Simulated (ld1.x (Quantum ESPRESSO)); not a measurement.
## Os: pseudopotential generation

Osmium (Os, Z = 76), core [Kr] 4d10 4f14, reference valence 5s2 5p6 5d6 6s2 6p0, valence charge 16. Level asked for: ultrasoft potential, PBEsol, scalar-relativistic, made with ld1.x (Quantum ESPRESSO) 7.5.

Input file:
```
 &input
   title='Os', zed=76., rel=1, dft='PBESOL', iswitch=3,
   config='[Xe] 4f14 5d6 6s2 6p0',
   nld=3, rlderiv=2.45, eminld=-9.0, emaxld=5.0, deld=0.04
 /
 &inputp
   pseudotype=3, tm=.true., lloc=-1, rcloc=1.80,
   nlcc=.false.,
   which_augfun='PSQ', rmatch_augfun=1.10,
   file_pseudopw='Os.UPF', file_wfcaegen='ae.wfc', file_wfcncgen='nc.wfc', file_beta='beta', file_chi='chi', file_wfcusgen='us.wfc'
 /
6
5S  1  0   2.00   0.00  1.60  1.80  0.0
6S  2  0   2.00   0.00  1.60  1.80  0.0
5P  2  1   6.00   0.00  2.05  2.25  0.0
6P  3  1   0.00   0.00  2.05  2.25  0.0
5D  3  2   6.00   0.00  1.15  1.55  0.0
5D  3  2   0.00   1.60  1.15  1.55  0.0
 &test
   configts(1)='5s2 5p6 5d6 6s2 6p0'
 /
```

Run as:
```bash
ld1.x < Os.in > Os.out
```

Log:
```
     Program LD1 v.7.5
     --------------------------- All-electron run ----------------------------

     Os
     scalar relativistic calculation

     atomic number is 76.00
     dft =PBESOL   lsd =0 sic =0 latt =0  beta=0.20 tr2=1.0E-14
     Exchange-correlation= PBESOL
                           (   1   4  10   8   0   0   0)
     mesh =1275 r(mesh) =  98.91557 a.u. xmin = -7.00 dx = 0.01250
     1 Ry =  13.60569312 eV, c = 137.03599908

     n l     nl                  e(Ry)          e(Ha)          e(eV)
     1 0     1S 1( 2.00)     -5428.1758     -2714.0879    -73854.0935
     2 0     2S 1( 2.00)      -945.3856      -472.6928    -12862.6268
     2 1     2P 1( 6.00)      -823.2099      -411.6050    -11200.3415
     3 0     3S 1( 2.00)      -219.9895      -109.9948     -2993.1102
     3 1     3P 1( 6.00)      -184.1242       -92.0621     -2505.1369
     4 0     4S 1( 2.00)       -46.4009       -23.2004      -631.3158
     4 1     4P 1( 6.00)       -34.6380       -17.3190      -471.2743
     3 2     3D 1(10.00)      -144.0654       -72.0327     -1960.1092
     5 0     5S 1( 2.00)        -6.7323        -3.3662       -91.5981
     5 1     5P 1( 6.00)        -3.7382        -1.8691       -50.8611
     4 2     4D 1(10.00)       -20.0430       -10.0215      -272.6991
     4 3     4F 1(14.00)        -3.8235        -1.9118       -52.0217
     5 2     5D 1( 6.00)        -0.4620        -0.2310        -6.2855
     6 0     6S 1( 2.00)        -0.4548        -0.2274        -6.1873
     6 1     6P 1( 0.00)        -0.0906        -0.0453        -1.2329

     final scf error:  2.9E-16 reached in  29 iterations

     Etot =  -34497.821360 Ry,  -17248.910680 Ha, -469366.770842 eV

     Ekin =   38242.691081 Ry,   19121.345541 Ha,  520318.319048 eV
     Encl =  -85517.352213 Ry,  -42758.676107 Ha,-1163522.850902 eV
     Eh   =   13443.271206 Ry,    6721.635603 Ha,  182905.022594 eV
     Exc  =    -666.431434 Ry,    -333.215717 Ha,   -9067.261582 eV

     normalization and overlap integrals

     s(1S/1S) =  1.000000  <r> =   0.0177  <r2> =    0.0004  r(max) =   0.0110
     s(2S/2S) =  1.000000  <r> =   0.0749  <r2> =    0.0066  r(max) =   0.0636
     s(2P/2P) =  1.000000  <r> =   0.0673  <r2> =    0.0055  r(max) =   0.0520
     s(3S/3S) =  1.000000  <r> =   0.1939  <r2> =    0.0430  r(max) =   0.1794
     s(3P/3P) =  1.000000  <r> =   0.1946  <r2> =    0.0439  r(max) =   0.1772
     s(4S/4S) =  1.000000  <r> =   0.4319  <r2> =    0.2106  r(max) =   0.4042
     s(4P/4P) =  1.000000  <r> =   0.4596  <r2> =    0.2402  r(max) =   0.4250
     s(3D/3D) =  1.000000  <r> =   0.1762  <r2> =    0.0364  r(max) =   0.1450
     s(5S/5S) =  1.000000  <r> =   1.0056  <r2> =    1.1355  r(max) =   0.9110
     s(5P/5P) =  1.000000  <r> =   1.1694  <r2> =    1.5497  r(max) =   1.0323
     s(4D/4D) =  1.000000  <r> =   0.4891  <r2> =    0.2769  r(max) =   0.4357
     s(4F/4F) =  1.000000  <r> =   0.5566  <r2> =    0.3823  r(max) =   0.4042
     s(5D/5D) =  1.000000  <r> =   1.8164  <r2> =    3.9945  r(max) =   1.3590
     s(6S/6S) =  1.000000  <r> =   2.9655  <r2> =   10.0668  r(max) =   2.4763
     s(6P/6P) =  1.000000  <r> =   4.6432  <r2> =   25.6773  r(max) =   3.5140

     ------------------------ End of All-electron run ------------------------

     --------------------- Generating US pseudopotential ---------------------

      Generating local potential from pseudized AE potential:
      Matching radius rcloc =   1.8000

      Local pseudo, rcloc= 1.812 Estimated cut-off energy=     7.70 Ry
      Wfc-us  5S rcutus= 1.812  Estimated cut-off energy=    17.42 Ry
      Wfc-us  6S rcutus= 1.812  Estimated cut-off energy=    35.40 Ry
      Wfc-us  5P rcutus= 2.269  Estimated cut-off energy=    17.28 Ry
      Wfc-us  6P rcutus= 2.269  Estimated cut-off energy=    32.30 Ry
      Wfc-us  5D rcutus= 1.559  Estimated cut-off energy=    46.36 Ry
      Wfc-us  5D rcutus= 1.559  Estimated cut-off energy=    52.39 Ry

     Q pseudized with Bessel functions
     Expected ecutrho=     313.2598 due to l1=  2   l2=  2

 %%%%%%%%%%%%%%%%%%%%%%%%%%%%%%%%%%%%%%%%%%%%%%%%%%%%%%%%%%%%%%%%%%%%%%%%%%%%%%
     Error in routine chargeps (1):
     negative rho
 %%%%%%%%%%%%%%%%%%%%%%%%%%%%%%%%%%%%%%%%%%%%%%%%%%%%%%%%%%%%%%%%%%%%%%%%%%%%%%

     stopping ...
```

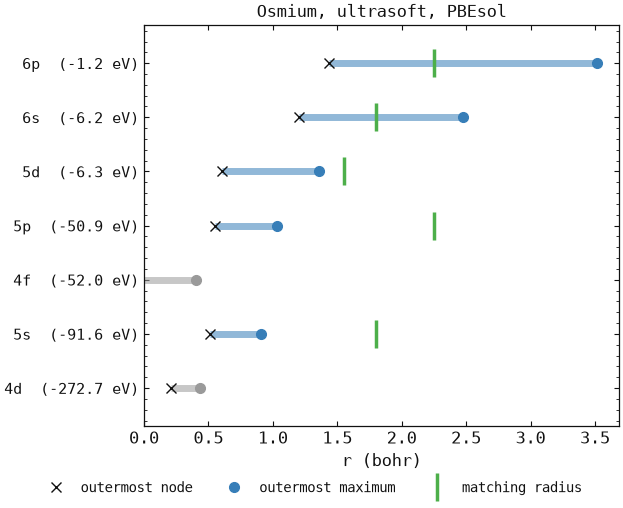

**Figure 1.** Outer shells of the all-electron reference atom: each bar runs from the outermost node (or the nucleus) to the outermost maximum of u(r); the tick is the radius chosen for the pseudo-wave. Shells without a tick have no pseudo-wave of their own. Levels, nodes and maxima are from ld1.x, scalar-relativistic.

- Radii against the shells: 5s: 1.80 bohr, outside the maximum; 5p: 2.25 bohr, outside the maximum; 5d: 1.55 bohr, outside the maximum; 6s: 1.80 bohr, between node and maximum; 6p: 2.25 bohr, between node and maximum.

Outcome:

```tsv
quantity	value
outcome	ended with an error
hardware	1 CPU thread, shared host
```

What went wrong:

The generator stopped with the message “chargeps: negative rho”. In words: the spherical valence density built from the smooth waves and the augmentation charge turned negative at some radius.

Timing: the calculation behind this lasted 0.18 s of wall time on one thread (processor not recorded).
